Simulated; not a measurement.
# Simulated STM of Pt(110)-(2x1)-S added row

Wanted: filled- and empty-state images of Pt(110)-(2x1)-S added row.

Main program and level: unnamed code; plane-wave DFT, LDA, built-in PAW, in the first sound run; inputs show where later runs differ.

## (1) The structure

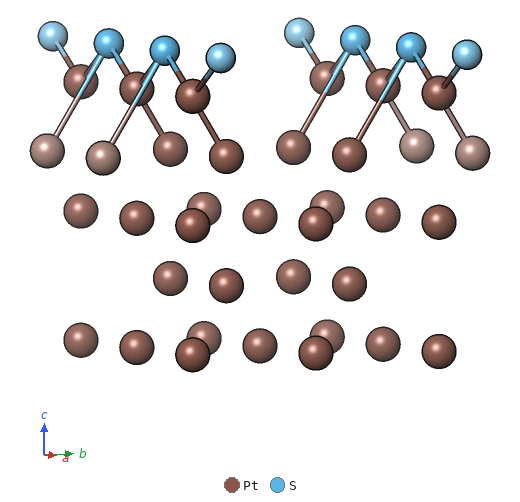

The starting structure, seen from the side, with the c axis up (platinum brown, sulfur blue). 2×1×1 cells are drawn. Some periodic images of atoms are drawn too.

The cell holds 10 atoms: 9 Pt and 1 S. Cell: a = 3.920 Å, b = 5.544 Å, c = 23.444 Å, α = 90.0°, β = 90.0°, γ = 90.0°. Vacuum lies along c.

## (2) Relaxing the slab

The structure is relaxed first, because levels and dipoles at a surface follow the positions of the outer atoms.

File input.yaml:

```yaml
crystal:
  lattice:
    - [3.92, 0.0, 0.0]
    - [0.0, 5.5437171645, 0.0]
    - [0.0, 0.0, 23.4437171645]
  atoms:
    - { symbol: Pt, position: [0.0, 0.0, 0.3625704892] }
    - { symbol: Pt, position: [0.0, 0.5, 0.3625704892] }
    - { symbol: Pt, position: [0.5, 0.25, 0.4216877905] }
    - { symbol: Pt, position: [0.5, 0.75, 0.4216877905] }
    - { symbol: Pt, position: [0.0, 0.0, 0.4808050918] }
    - { symbol: Pt, position: [0.0, 0.5, 0.4808050918] }
    - { symbol: Pt, position: [0.5, 0.25, 0.539922393] }
    - { symbol: Pt, position: [0.5, 0.75, 0.539922393] }
    - { symbol: Pt, position: [0.0, 0.0, 0.5990396943] }
    - { symbol: S, position: [0.5, 0.0, 0.6374295108] }
kpoints:
  mp_grid: { grid: [7, 5, 1] }
hamiltonian:
  xc: lda
scf:
  occupations: { method: fermi_dirac, width: 0.1 }
  convergence: { dr2_threshold: 1.0e-08 }
efield:
  axis: 3
  dipole_correction: true
  ramp_position: 0.97
  ramp_width: 0.06
relax:
  f_tol: 0.015
  max_steps: 90
  constraints: [{ sites: [0, 1, 2, 3] }]
output:
  write_potential: true
  write_density: true
  volumetric_format: npy
```

The run is started by

```
$ dft run input.yaml --threads 4 --pin off --max-ram 6144MiB --backend cpu --events-out ev --progress --plain --runs-dir out
```

Numbers of over 12 decimals in the logs are rounded to 6 here.

The log of the run:

```text
Engine: dft, x86_64-unknown-linux-gnu
Pseudopotentials: kind: paw
Pseudopotential: Pt, paw, valence charge 18, recommended cutoff 420 eV (normal), Pt.paw
Pseudopotential: S, paw, valence charge 6, recommended cutoff 420 eV (normal), S.paw
Functional definition: SPW92
  exchange = slater_x
  correlation = pw_c
Crystal: 10 atoms, lattice volume = 509.464 Å³
Basis set: ecut = 420 eV, 9973 PW (Γ)
Bands: 101, of which v1, the nominal top of the filled ones, is band 84 counted from 1 (83 counted from 0)
Symmetry: 4 space group operations
Space group: Pmm2 (ITA 25), of the structure as read, at distance tolerance 8.0e-5 Å
k-points: 12 of 35
Non-local potential: Pt, projectors of the file, l = 0: 3, l = 1: 2, l = 2: 2, l = 3: 1
Non-local potential: S, projectors of the file, l = 0: 2, l = 1: 2, l = 2: 2
PAW form: soft (Blöchl's): semilocal exchange-correlation on the pseudo side does not see the compensation charge
PAW frozen core: Pt, regenerated for the run's functional, and the local potential with it (the file was generated under x = pbe(κ = 0.804, μ = 0.219515), c = pbe(β = 0.066725))
PAW frozen core: S, regenerated for the run's functional, and the local potential with it (the file was generated under x = pbe(κ = 0.804, μ = 0.219515), c = pbe(β = 0.066725))
PAW one-centre angular grid: Pt, 590 points (default); XC on 64 Gauss nodes
PAW one-centre angular grid: S, 110 points (default); XC on 64 Gauss nodes
Initial density: superposition of atomic densities (neutral atoms: chi_scale 0, normalization atom), corrected by the library's trained network
Initial wavefunctions: pseudopotential atomic-orbital guess
Functional: x = slater, c = lda
SCF iter   1: F=—  HF=-111069.488418 eV  |F-HF|=—  |Δ(HF+E_count)|=         —  Δρ=1.53e-2  dr2=1.64e1  ethr=1.77e-3  p=-0.036 e·Å  D=-1.29e-2 V/Å  ΔV_dip=0.30 eV  dr2_dipole=5.83e0  V_vac-E_F(+/−)=5.54/5.24 eV  ⟨swp⟩=7.8  Hψ=5495  notcnv=0  defer=26
efield: sawtooth ramp at fractional position 0.9700 (set: `efield.ramp_position`, or a place that a band, a saddle search or an elastic batch's reference lends), width 0.0600; the density the first Hamiltonian is built on has a dipole p = -0.036 e·Å; the dipole correction subtracts the counter field D = -1.29e-2 V/Å, which shifts the + side's vacuum level by +0.30 eV against the − side's; the planar-averaged density in the ramp window peaks in size at 4.6e-6 e/Å³
preconditioner: auto → LDOS  [metal: Δε(μ)=0.007 eV  Ē_g=7.189 eV  σ=0.100 eV  W_gap=0.02  n_scr=106 (ndim 8)  ℏωp=16.1 eV  f_vac=0.629  D(μ)=14.61/eV (n_scr^D=110)  β→1.0]
SCF iter   2: F=—  HF=-111069.154313 eV  |F-HF|=—  |Δ(HF+E_count)|=   3.34e-1  Δρ=4.82e-3  dr2=1.40e-1  ethr=1.77e-3  p=0.047 e·Å  D=1.65e-2 V/Å  ΔV_dip=-0.39 eV  dr2_dipole=4.98e-3  V_vac-E_F(+/−)=5.25/5.63 eV  ⟨swp⟩=2.2  Hψ=1459  notcnv=0  defer=55
SCF iter   3: F=—  HF=-111069.156238 eV  |F-HF|=—  |Δ(HF+E_count)|=   1.92e-3  Δρ=2.69e-3  dr2=6.95e-2  ethr=8.36e-5  p=0.050 e·Å  D=1.77e-2 V/Å  ΔV_dip=-0.42 eV  dr2_dipole=2.35e-3  V_vac-E_F(+/−)=5.22/5.63 eV  ⟨swp⟩=3.0  Hψ=2798  notcnv=0  defer=55
SCF iter   4: F=—  HF=-111069.144654 eV  |F-HF|=—  |Δ(HF+E_count)|=   1.16e-2  Δρ=8.59e-4  dr2=9.83e-3  ethr=4.14e-5  p=0.052 e·Å  D=1.86e-2 V/Å  ΔV_dip=-0.44 eV  dr2_dipole=1.41e-4  V_vac-E_F(+/−)=5.24/5.67 eV  ⟨swp⟩=2.1  Hψ=1769  notcnv=0  defer=55
SCF iter   5: F=—  HF=-111069.144390 eV  |F-HF|=—  |Δ(HF+E_count)|=   2.65e-4  Δρ=3.88e-4  dr2=2.60e-3  ethr=5.85e-6  p=0.053 e·Å  D=1.90e-2 V/Å  ΔV_dip=-0.45 eV  dr2_dipole=9.15e-6  V_vac-E_F(+/−)=5.25/5.69 eV  ⟨swp⟩=2.0  Hψ=1778  notcnv=0  defer=55
SCF iter   6: F=—  HF=-111069.144064 eV  |F-HF|=—  |Δ(HF+E_count)|=   3.26e-4  Δρ=1.51e-4  dr2=2.20e-4  ethr=1.55e-6  p=0.054 e·Å  D=1.91e-2 V/Å  ΔV_dip=-0.45 eV  dr2_dipole=3.64e-7  V_vac-E_F(+/−)=5.25/5.70 eV  ⟨swp⟩=2.0  Hψ=1812  notcnv=0  defer=55
SCF iter   7: F=—  HF=-111069.144104 eV  |F-HF|=—  |Δ(HF+E_count)|=   3.99e-5  Δρ=6.40e-5  dr2=5.04e-5  ethr=1.31e-7  p=0.054 e·Å  D=1.92e-2 V/Å  ΔV_dip=-0.45 eV  dr2_dipole=3.19e-6  V_vac-E_F(+/−)=5.26/5.71 eV  ⟨swp⟩=2.0  Hψ=1756  notcnv=0  defer=55
SCF iter   8: F=—  HF=-111069.144129 eV  |F-HF|=—  |Δ(HF+E_count)|=   2.57e-5  Δρ=3.12e-5  dr2=1.46e-5  ethr=3.00e-8  p=0.054 e·Å  D=1.92e-2 V/Å  ΔV_dip=-0.45 eV  dr2_dipole=5.99e-8  V_vac-E_F(+/−)=5.26/5.71 eV  ⟨swp⟩=1.0  Hψ=1157  notcnv=0  defer=55
SCF iter   9: F=—  HF=-111069.143371 eV  |F-HF|=—  |Δ(HF+E_count)|=   7.59e-4  Δρ=1.09e-5  dr2=1.43e-6  ethr=8.68e-9  p=0.054 e·Å  D=1.92e-2 V/Å  ΔV_dip=-0.45 eV  dr2_dipole=3.96e-10  V_vac-E_F(+/−)=5.26/5.71 eV  ⟨swp⟩=1.1  Hψ=1218  notcnv=0  defer=55
SCF iter  10: F=—  HF=-111069.143373 eV  |F-HF|=—  |Δ(HF+E_count)|=   2.04e-6  Δρ=3.23e-6  dr2=1.02e-7  ethr=8.50e-10  p=0.054 e·Å  D=1.92e-2 V/Å  ΔV_dip=-0.45 eV  dr2_dipole=3.16e-10  V_vac-E_F(+/−)=5.26/5.71 eV  ⟨swp⟩=2.1  Hψ=1528  notcnv=0  defer=55
SCF iter  11: F=—  HF=-111069.143373 eV  |F-HF|=—  |Δ(HF+E_count)|=   4.82e-7  Δρ=1.28e-6  dr2=2.07e-8  ethr=6.08e-11  p=0.054 e·Å  D=1.92e-2 V/Å  ΔV_dip=-0.45 eV  dr2_dipole=1.78e-9  V_vac-E_F(+/−)=5.26/5.71 eV  ⟨swp⟩=2.2  Hψ=1865  notcnv=0  defer=52
SCF iter  12: F=-111069.143373 eV  HF=-111069.143373 eV  |F-HF|=2.55e-9  |Δ(HF+E_count)|=   3.91e-9  Δρ=7.25e-7  dr2=5.03e-9  ethr=5.95e-12  p=0.054 e·Å  D=1.92e-2 V/Å  ΔV_dip=-0.45 eV  dr2_dipole=2.70e-12  V_vac-E_F(+/−)=5.26/5.71 eV  ⟨swp⟩=9.3  Hψ=8133  notcnv=0
SCF 1 converged in 12 iterations: F = -111069.143373 eV  dr2 = 5.03e-9
  greatest PAW one-centre occupation: 1.000 electrons in one spin orbital (limit 2), on the Pt atom at site 8 (counted from 0), in its partial waves of l = 0
relax step   1: F+E_penalty+E_count = -111069.14337305 eV  Δ(F+E_penalty+E_count) = +0.000e0 eV  max|allowed force component| = 1.568e0 eV/Å  Δτ_max = 0.0000 Å  (12 SCF iters, accepted)
Initial density: handed on by an earlier stage of this run
Initial wavefunctions: those handed on with the density
iter 1 solved again at ethr=2.88e-4 eV; its pass at ethr=3.10e-3 eV (dr2=4.83e-1 eV) is discarded
SCF iter   1: F=—  HF=-111069.469677 eV  |F-HF|=—  |Δ(HF+E_count)|=         —  Δρ=9.16e-3  dr2=4.60e-1  ethr=2.88e-4  p=0.054 e·Å  D=1.92e-2 V/Å  ΔV_dip=-0.45 eV  dr2_dipole=7.38e-2  V_vac-E_F(+/−)=5.23/5.68 eV  ⟨swp⟩=1.8  Hψ=4850  notcnv=0  defer=45
[...]
SCF iter   9: F=—  HF=-111069.454457 eV  |F-HF|=—  |Δ(HF+E_count)|=   4.59e-7  Δρ=2.71e-6  dr2=9.20e-8  ethr=2.37e-10  p=0.060 e·Å  D=2.14e-2 V/Å  ΔV_dip=-0.50 eV  dr2_dipole=2.48e-10  V_vac-E_F(+/−)=5.14/5.64 eV  ⟨swp⟩=2.1  Hψ=1657  notcnv=0  defer=51
SCF iter  10: F=—  HF=-111069.454457 eV  |F-HF|=—  |Δ(HF+E_count)|=   1.87e-8  Δρ=1.25e-6  dr2=2.27e-8  ethr=5.48e-11  p=0.060 e·Å  D=2.14e-2 V/Å  ΔV_dip=-0.50 eV  dr2_dipole=2.98e-10  V_vac-E_F(+/−)=5.14/5.64 eV  ⟨swp⟩=2.1  Hψ=1544  notcnv=0  defer=51
SCF iter  11: F=-111069.454457 eV  HF=-111069.454457 eV  |F-HF|=3.10e-9  |Δ(HF+E_count)|=   5.18e-9  Δρ=5.07e-7  dr2=3.31e-9  ethr=5.95e-12  p=0.060 e·Å  D=2.14e-2 V/Å  ΔV_dip=-0.50 eV  dr2_dipole=1.30e-10  V_vac-E_F(+/−)=5.14/5.64 eV  ⟨swp⟩=9.1  Hψ=8092  notcnv=0
SCF 3 converged in 11 iterations: F = -111069.454457 eV  dr2 = 3.31e-9
relax step   3: F+E_penalty+E_count = -111069.45445663 eV  Δ(F+E_penalty+E_count) = -4.128e-2 eV  max|allowed force component| = 1.515e-1 eV/Å  Δτ_max = 0.1084 Å  (11 SCF iters, accepted)
[...]
relax step   4: F+E_penalty+E_count = -111069.45835971 eV  Δ(F+E_penalty+E_count) = -3.903e-3 eV  max|allowed force component| = 4.666e-2 eV/Å  Δτ_max = 0.0266 Å  (10 SCF iters, accepted)
[...]
relax step   5: F+E_penalty+E_count = -111069.45866039 eV  Δ(F+E_penalty+E_count) = -3.007e-4 eV  max|allowed force component| = 1.573e-2 eV/Å  Δτ_max = 0.0062 Å  (8 SCF iters, accepted)
SCF iter   1: F=—  HF=-111069.459457 eV  |F-HF|=—  |Δ(HF+E_count)|=         —  Δρ=8.99e-5  dr2=1.40e-5  ethr=3.51e-7  p=0.064 e·Å  D=2.26e-2 V/Å  ΔV_dip=-0.53 eV  dr2_dipole=3.66e-7  V_vac-E_F(+/−)=5.10/5.63 eV  ⟨swp⟩=2.0  Hψ=2090  notcnv=0  defer=51
efield: sawtooth ramp at fractional position 0.9700 (set: `efield.ramp_position`, or a place that a band, a saddle search or an elastic batch's reference lends), width 0.0600; the density the first Hamiltonian is built on has a dipole p = 0.064 e·Å; the dipole correction subtracts the counter field D = 2.26e-2 V/Å, which shifts the + side's vacuum level by -0.53 eV against the − side's; the planar-averaged density in the ramp window peaks in size at 2.2e-6 e/Å³
preconditioner: auto → LDOS  [metal: Δε(μ)=0.015 eV  Ē_g=7.327 eV  σ=0.100 eV  W_gap=0.04  n_scr=106 (ndim 8)  ℏωp=16.1 eV  f_vac=0.636  D(μ)=15.22/eV (n_scr^D=114)  β→1.0]
SCF iter   2: F=—  HF=-111069.458682 eV  |F-HF|=—  |Δ(HF+E_count)|=   7.74e-4  Δρ=3.00e-5  dr2=7.81e-6  ethr=8.33e-9  p=0.064 e·Å  D=2.27e-2 V/Å  ΔV_dip=-0.53 eV  dr2_dipole=5.99e-7  V_vac-E_F(+/−)=5.10/5.63 eV  ⟨swp⟩=3.0  Hψ=2851  notcnv=0  defer=51
SCF iter   3: F=—  HF=-111069.458681 eV  |F-HF|=—  |Δ(HF+E_count)|=   1.62e-6  Δρ=9.93e-6  dr2=9.50e-7  ethr=4.65e-9  p=0.064 e·Å  D=2.26e-2 V/Å  ΔV_dip=-0.53 eV  dr2_dipole=2.05e-8  V_vac-E_F(+/−)=5.10/5.63 eV  ⟨swp⟩=2.0  Hψ=1912  notcnv=0  defer=51
SCF iter   4: F=—  HF=-111069.458681 eV  |F-HF|=—  |Δ(HF+E_count)|=   1.55e-7  Δρ=2.72e-6  dr2=7.24e-8  ethr=5.66e-10  p=0.064 e·Å  D=2.26e-2 V/Å  ΔV_dip=-0.53 eV  dr2_dipole=1.10e-9  V_vac-E_F(+/−)=5.10/5.63 eV  ⟨swp⟩=2.7  Hψ=2044  notcnv=0  defer=51
SCF iter   5: F=—  HF=-111069.458681 eV  |F-HF|=—  |Δ(HF+E_count)|=   3.49e-9  Δρ=1.26e-6  dr2=1.86e-8  ethr=4.31e-11  p=0.064 e·Å  D=2.26e-2 V/Å  ΔV_dip=-0.53 eV  dr2_dipole=6.39e-11  V_vac-E_F(+/−)=5.10/5.63 eV  ⟨swp⟩=2.8  Hψ=2105  notcnv=0  defer=51
SCF iter   6: F=-111069.458681 eV  HF=-111069.458681 eV  |F-HF|=2.63e-9  |Δ(HF+E_count)|=   5.78e-9  Δρ=6.81e-7  dr2=5.32e-9  ethr=5.95e-12  p=0.064 e·Å  D=2.26e-2 V/Å  ΔV_dip=-0.53 eV  dr2_dipole=5.34e-11  V_vac-E_F(+/−)=5.10/5.63 eV  ⟨swp⟩=9.0  Hψ=7990  notcnv=0
SCF 6 converged in 6 iterations: F = -111069.458681 eV  dr2 = 5.32e-9
relax step   6: F+E_penalty+E_count = -111069.45868068 eV  Δ(F+E_penalty+E_count) = -2.029e-5 eV  max|allowed force component| = 5.088e-4 eV/Å  Δτ_max = 0.0013 Å  (6 SCF iters, accepted)
NSCF: frozen V_eff on 12 k-points
the band table was solved once a step of the walk had ended and its energy, with any forces and stress, was formed, with the checks that follow a solve (6247 applications of the Hamiltonian). They found nothing against the state; the energy, forces and stress were not computed again (output.eigenvalues in the input reference)
WARN: The output density's exchange-correlation potential varies sharply where the density is thin. Do not read a vacuum level from v_tot or v_xc, or from such a field of the output density. On a cell that repeats whose density bears no net charge and no dipole along the vacuum's axis use v_es (v_loc + v_h of the components); under efield.dipole_correction with no amplitude use v_es + v_field, which holds any externa [...]
SCF converged after 6 iterations
Free energy (F): -111069.458681 eV
Harris-Foulkes:  -111069.458681 eV  (|F-HF|=2.63e-9)
Internal energy: -111068.972027 eV  (E = F + TS)
E sigma→0 (E₀):  -111069.215354 eV
Entropy (-TS):   -0.486654 eV (-48.665 meV/atom)
Fermi energy:    2.630125 eV
Dipole field:    D = 0.022650 V/Å  (p = 0.063770 e·Å, saw-weighted, corrected)
Work function:   Φ+ = 5.1003 eV   Φ− = 5.6313 eV
Levels:          The Fermi level and band energies are counted from a zero that moves with the ramp; work functions are not
--- Per-component energies (eV) ---
  E_band       = -4517.463732
  E_kinetic    = 5849.214309
  E_local      = -252430.530203  (includes V_loc(G=0)·N_el)
  E_nonlocal   = 1895.937640
  E_hartree    = 122815.454214
  E_xc         = -2432.443044
  E_vxc        = -2802.854757  (∫ρ·V_xc dr)
  E_paw        = -83169.637529  (= ΣΔE_a)
  E_vpaw       = -2662.662387  (= ΣTr[D̂ρ^β])
  E_aug_tail   = 0.001557  (compensation charges beyond the density's cutoff)
  E_efield     = 0.000722  (sawtooth field / dipole correction)
  E_vefield    = 2.516514  (∫n·V_field dr)
  E_ewald      = 96398.702285
  E_core_change = 4.328023  (= ΣΔE_core)
  E_smearing   = -0.486654  (= −TS)
  E_closure    = -0.000000  (closes the sum)
  Σ components = -111069.458681   (vs F -111069.458681, Δ=0.00e0)
--- Forces (eV/Å), atoms counted from 1 ---
  atom   1  Pt     0.00000000    -0.00000000     0.67359642
  atom   2  Pt     0.00000000    -0.00000000     1.22062319
  atom   3  Pt    -0.00000000     0.46088384    -0.94727534
  atom   4  Pt     0.00000000    -0.46088384    -0.94727534
  atom   5  Pt    -0.00000000     0.00000000     0.00014158
  atom   6  Pt    -0.00000000     0.00000000     0.00004262
  atom   7  Pt     0.00000000    -0.00050877     0.00007398
  atom   8  Pt    -0.00000000     0.00050877     0.00007398
  atom   9  Pt    -0.00000000     0.00000000    -0.00022612
  atom  10  S      0.00000000    -0.00000000    -0.00005680
  max |Σ_I F_I| component: 2.82e-4 eV/Å
--- Band table (eV; the first three rows and the last of 12) ---
  k-point 0: bands = [... 80 lower, 2.4720, 2.5745, 2.7063, 2.9473, 2.9514, 3.0823, 3.8165, 3.9722, ... 13 higher]
  k-point 1: bands = [... 80 lower, 2.3541, 2.5051, 2.5315, 2.7083, 2.7601, 2.9692, 3.0951, 3.2615, ... 13 higher]
  k-point 2: bands = [... 80 lower, 2.0036, 2.1342, 2.2048, 2.5680, 2.6447, 2.7775, 3.0610, 3.3480, ... 13 higher]
  k-point 11: bands = [... 80 lower, 1.8091, 1.9956, 2.1053, 2.2455, 2.4355, 2.8083, 2.9677, 3.5010, ... 13 higher]
--- Relaxed structure (6 steps of the walk, 6 accepted, 0 SCFs on fresh bases) ---
  F+E_penalty+E_count = -111069.45868068 eV   max|allowed force component| = 5.088e-4 eV/Å
  atoms:
    - { symbol: Pt, position: [0.0, 0.0, 0.3625704892] }
    - { symbol: Pt, position: [0.0, 0.500000, 0.3625704892] }
    - { symbol: Pt, position: [0.5, 0.250000, 0.4216877905] }
    - { symbol: Pt, position: [0.5, 0.75, 0.4216877905] }
    - { symbol: Pt, position: [0, 0, 0.474629] }
    - { symbol: Pt, position: [0, 0.500000, 0.484164] }
    - { symbol: Pt, position: [0.5, 0.261876, 0.540330] }
    - { symbol: Pt, position: [0.5, 0.738124, 0.540330] }
    - { symbol: Pt, position: [0, 0, 0.586084] }
    - { symbol: S, position: [0.5, 0, 0.628415] }
```

Run time: 66 s. Hardware: 4 threads of Intel Xeon Platinum 8488C (Sapphire Rapids), shared host; peak memory 1.5 GiB.

Step by step:

```
step  energy less that of the first step (eV)  largest force component (eV/Å)
   1                                   0.0000                          1.5676
   2                                  -0.2698                          0.5204
   3                                  -0.3111                          0.1515
   4                                  -0.3150                          0.0467
   5                                  -0.3153                          0.0157
   6                                  -0.3153                          0.0005
```

The run keeps the 4 symmetry operations that it works with, so distortions that break them were not tested.

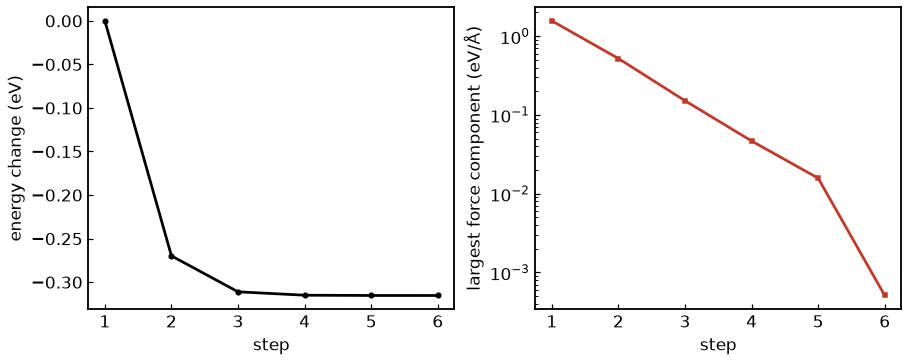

Energy and largest force along the relaxation.

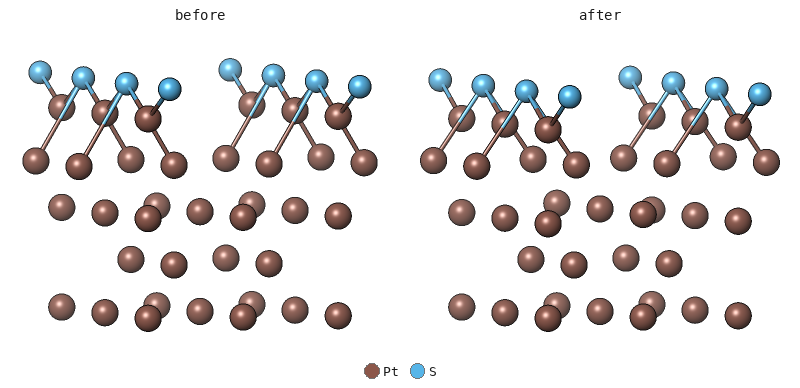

The structure before and after the relaxation, drawn at the same scale.

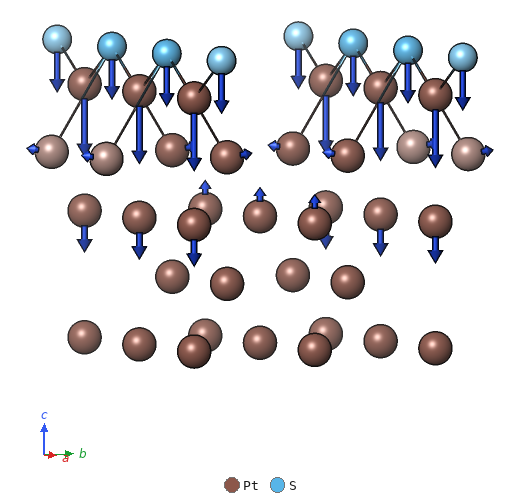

Displacements in the relaxation, exaggerated; the longest in the cell stands for 0.30 Å. 2×1×1 cells are drawn. Some periodic images of atoms are drawn too.

The atoms that moved most (Å):

```csv
atom,dx,dy,dz,length
Pt9,0.000,0.000,-0.304,0.304
S10,0.000,0.000,-0.211,0.211
Pt5,0.000,0.000,-0.145,0.145
Pt6,0.000,0.000,0.079,0.079
Pt7,0.000,0.066,0.010,0.067
Pt8,0.000,-0.066,0.010,0.067
```

Numbers from this step:

```yaml
energy_at_zero_smearing: -111069.2154 eV
work_function_upper_face: 5.100 eV
work_function_lower_face: 5.631 eV
dipole_along_the_normal: 0.06377 e·Å
step_between_the_vacuum_levels: -0.5310 eV
```

The relaxation took 6 steps and lowered the energy by 0.32 eV; the largest force on the free atoms ends at 5.1e-4 eV/Å.

The work function of the upper face is 5.10 eV.

(Part 1 of 3 ends here.)

[Logs are printed without paths, hosts, clocks, repeated set-up lines and the standing remarks that a program may print on its own settings, such as how far it seeks lower states.]

[Hosts, paths, dates, database ids (printed as entryN), source tags and the programs' standing remarks are cut or masked in the printed files.]
